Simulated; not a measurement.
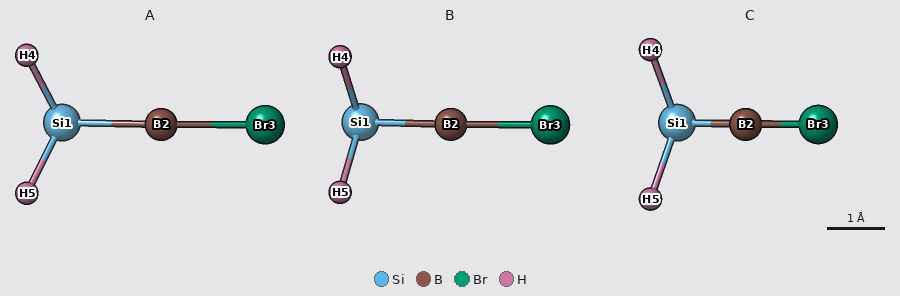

3 geometries from one relaxation of BSiH2Br, in shuffled order. A ball-and-stick model, seen face on.

All numbers below come from RKS PBE-D4/def2-SVP. Settings: force threshold 0.03 eV/Å; at most 250 steps.

Q: Put them in the order of the run, from the start to the converged end.

A: C, B, A. They are steps 0, 3, 13, at +372.0 kcal/mol, +5.78 kcal/mol relative to the last. Over 11 accepted moves (13 points after the start) the energy falls by 372.0 kcal/mol. The largest force component goes from 38 to 0.0092 eV/Å. The line search rejected the trial steps at points 8, 11 of the run, counted from 0. Br3 moves most after the best rigid fit: 0.84 Å. Largest moves by element: Br 0.84 Å, H 0.43 Å, B 0.27 Å, Si 0.27 Å. Some distances before and after: Si1–Br3 2.594 → 3.694 Å, B2–Br3 1.288 → 1.848 Å, Si1–B2 1.381 → 1.898 Å, Si1–H4 1.533 → 1.516 Å. Among the angles between lasting bonds that change: H4–Si1–H5 119.8° → 107.8°, Si1–B2–Br3 152.7° → 160.9°, B2–Si1–H4 94.9° → 103.0°.

Run time: the run behind this (5 atoms in its input) took 18 s of wall time on 2 threads of Arm Neoverse V1. Launch command: `dft run in.yaml --threads 2 --pin off --events-out ev --progress --plain --max-ram 4352MiB`. The host was shared, and the program was a development build.
